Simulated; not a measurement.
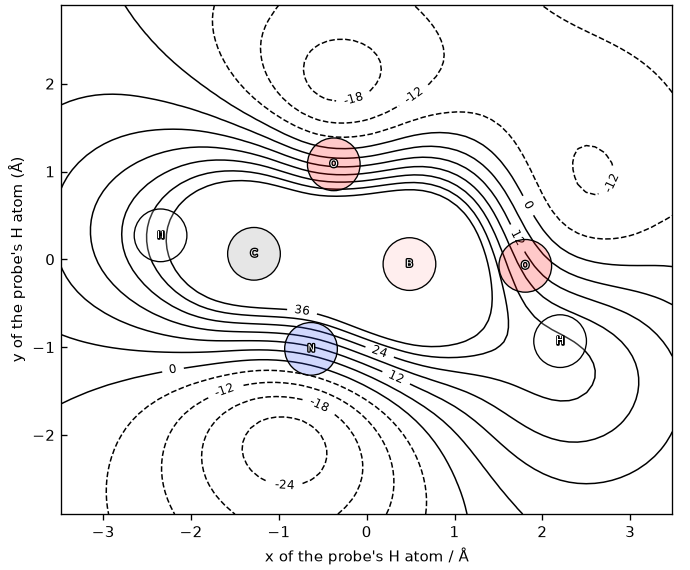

Energy landscape of CH₂BNO₂ (SMILES OB1N=CO1) with the probe HF. 
- The probe is moved over a plane parallel to the molecule's main plane, 1.70 Å above it.
- First axis: x of the probe's H atom. Second axis: y of the probe's H atom.
- Nothing is relaxed (molecule and probe rigid, the probe upright with H nearest the plane).
- Grid: 13 × 11 points.
- Points are written as (first, second).
- All energies are given in kJ/mol relative to molecule and probe far apart, each relaxed in its own basis (no counterpoise correction).
- The calculation used an electronic-structure code, RHF/def2-SVPD.

Drawn: contour lines labelled in kJ/mol (none above 36), labelled circles for the molecule's atoms, projected on the plane. Between grid points the surface is interpolated. 

> Summarise what can be read from the map.

The lowest grid point is at (−1.16 Å, −2.32 Å), −26 kJ/mol from molecule and probe far apart, each relaxed in its own basis (no counterpoise correction). The bottom of the well lies between grid points, at about (−0.93 Å, −2.14 Å), about 1.3 kJ/mol lower on the interpolated surface. Higher local minima lie near (0.00 Å, 2.32 Å) (7 kJ/mol above the lowest at that grid point); (2.32 Å, 1.16 Å) (14 kJ/mol above the lowest at that grid point). The highest grid point, (0.58 Å, 0.00 Å), lies 103 kJ/mol above the lowest. Fitted over the points near the minimum, the curvatures are about 0.26 and 0.42 eV/Å² along the soft and the stiff direction.

Grid values (kJ/mol):

| y of the probe's H atom ↓, x of the probe's H atom → | −3.48 | −2.90 | −2.32 | −1.74 | −1.16 | −0.58 | 0.00 | 0.58 | 1.16 | 1.74 | 2.32 | 2.90 | 3.48 |
| --- | --- | --- | --- | --- | --- | --- | --- | --- | --- | --- | --- | --- | --- |
| 2.90 | 1 | 0 | −2 | −6 | −11 | −14 | −14 | −12 | −9 | −7 | −5 | −4 | −3 |
| 2.32 | 3 | 3 | 0 | −5 | −13 | −19 | −19 | −14 | −10 | −8 | −7 | −6 | −5 |
| 1.74 | 6 | 7 | 7 | 3 | −6 | −16 | −16 | −9 | −7 | −9 | −10 | −9 | −6 |
| 1.16 | 10 | 15 | 19 | 23 | 18 | 7 | 7 | 12 | 7 | −5 | −12 | −11 | −8 |
| 0.58 | 13 | 21 | 32 | 47 | 53 | 47 | 49 | 51 | 31 | 4 | −9 | −10 | −7 |
| 0.00 | 12 | 21 | 34 | 52 | 63 | 63 | 74 | 77 | 49 | 16 | 2 | −1 | −1 |
| −0.58 | 8 | 13 | 21 | 30 | 34 | 38 | 52 | 60 | 45 | 26 | 18 | 12 | 7 |
| −1.16 | 3 | 4 | 3 | 1 | −1 | 3 | 14 | 26 | 28 | 27 | 26 | 20 | 12 |
| −1.74 | −1 | −3 | −9 | −16 | −23 | −21 | −10 | 3 | 13 | 20 | 22 | 19 | 13 |
| −2.32 | −3 | −6 | −12 | −20 | −26 | −25 | −17 | −6 | 4 | 11 | 15 | 14 | 10 |
| −2.90 | −3 | −6 | −11 | −16 | −20 | −20 | −15 | −7 | 0 | 6 | 8 | 9 | 7 |

The whole map (143 points run) took 13 min on 1 thread of Arm Neoverse V1, on a shared host.
